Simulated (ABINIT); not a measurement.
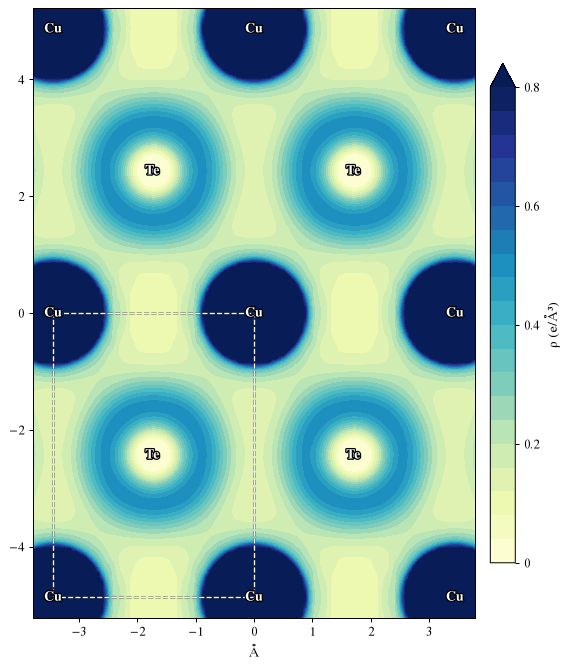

Figure. CuTe. Valence electron density on the (110) plane of the conventional cell.

Space group Pm-3m; a generated structure, not necessarily the stable one.

These are results of ABINIT Kohn-Sham DFT of a periodic cell, RPBE, JTH PAW PBE v2.0 in ABINIT, not measurements.

Core electrons are frozen (PAW), and the valence fields are smoothed inside the atomic spheres.

```cif
data_structure
_symmetry_space_group_name_H-M 'P 1'
_symmetry_Int_Tables_number 1
_cell_length_a 3.4413
_cell_length_b 3.4413
_cell_length_c 3.4413
_cell_angle_alpha 90.000
_cell_angle_beta 90.000
_cell_angle_gamma 90.000
_cell_volume 40.75
loop_
_atom_site_label
_atom_site_type_symbol
_atom_site_fract_x
_atom_site_fract_y
_atom_site_fract_z
_atom_site_occupancy
Cu1 Cu 0.00000 0.00000 0.00000 1
Te1 Te 0.50000 0.50000 0.50000 1
```

**What do the fields say about this system?**

The section cuts through Cu and Te sites.
Cu–Te (2.98 Å): the density is about 0.21 e/Å³ at the midpoint.
Between the atoms the lowest density in this plane is 0.08 e/Å³.

Time and hardware: the RPBE single point behind this (2 atoms in its input) took 28 s on one thread of Arm Neoverse V1. Command: `abinit run.abi > log 2>&1`. The host was shared, so the time is rough.
